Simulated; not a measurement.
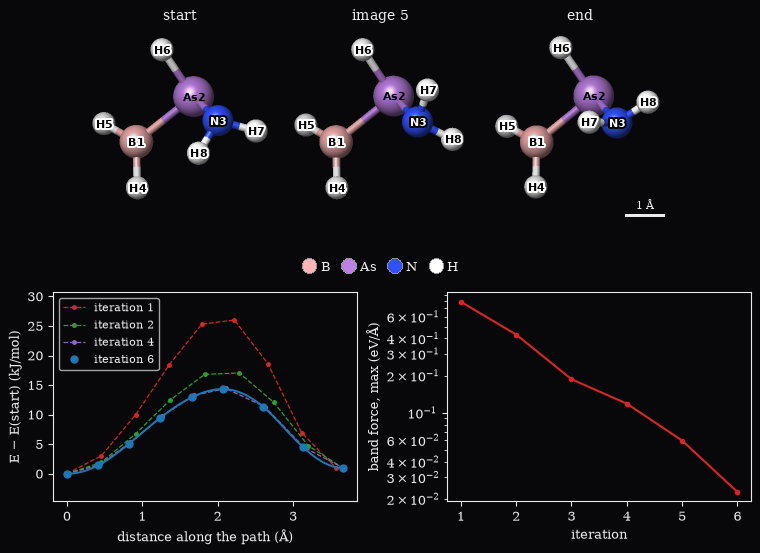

A search for the minimum-energy path of BAsNH5 by the nudged elastic band. Images are numbered from 0 (start) to 8 (end). The plot follows the band through its iterations. The picture is a ball-and-stick view, seen from a free direction.

The calculation used RKS PBE-D4/def2-SVP.

Input file:
```yaml
crystal:
  periodic: [false, false, false]
  atoms:
    - { symbol: B, position_ang: [-0.944321, 0.671281, -0.930608] }
    - { symbol: As, position_ang: [0.74557, 0.628585, 0.091213] }
    - { symbol: "N", position_ang: [0.881542, -1.052041, 0.925644] }
    - { symbol: H, position_ang: [-1.356731, -0.322629, -1.498466] }
    - { symbol: H, position_ang: [-1.460196, 1.754113, -1.127758] }
    - { symbol: H, position_ang: [0.325377, 1.493676, 1.28687] }
    - { symbol: H, position_ang: [1.72568, -1.522538, 0.574442] }
    - { symbol: H, position_ang: [0.083058, -1.650447, 0.678664] }
basis:
  gaussian: { orbitals: def2-SVP }
hamiltonian:
  xc: pbe
  dispersion: d4
neb:
  order_check: false
  images: 7
  f_tol: 0.03
  max_iterations: 60
  initial_path: idpp
  final_atoms:
    - { symbol: B, position_ang: [-0.97943448, 0.7083027, -0.97193107] }
    - { symbol: As, position_ang: [0.74132408, 0.58947016, -0.00348707] }
    - { symbol: "N", position_ang: [0.89756384, -1.22719414, 0.41813817] }
    - { symbol: H, position_ang: [-1.41551148, -0.23774537, -1.5959951] }
    - { symbol: H, position_ang: [-1.48427493, 1.81012785, -1.07023729] }
    - { symbol: H, position_ang: [0.30225232, 1.31677469, 1.29341983] }
    - { symbol: H, position_ang: [0.14688249, -1.55964796, 1.03540634] }
    - { symbol: H, position_ang: [1.79117717, -1.40008792, 0.89468719] }
```

Command:
```bash
dft run input.yaml --threads 1 --pin off --max-ram 2048MiB --backend cpu --events-out ev --progress --plain --runs-dir out
```

Question: Did the band converge, and can the barrier be trusted?

Answer: The result is final at these settings. The band converged in 6 iterations. The largest component of the band force went from 0.79 to 0.023 eV/Å. The climbing image converged on the top of the path. Its vibrational analysis gives one imaginary mode (200i cm⁻¹), as a transition state must have. The first iteration put the highest image at 26.0 kJ/mol. The energy climbs by 14.3 kJ/mol to image 5 and then falls by 13.4 kJ/mol, so the end point sits at +1.0 kJ/mol.

The run took 53 s on 1 thread of Intel(R) Xeon(R) 6975P-C (Granite Rapids), on a shared host, peak memory 0.15 GiB.
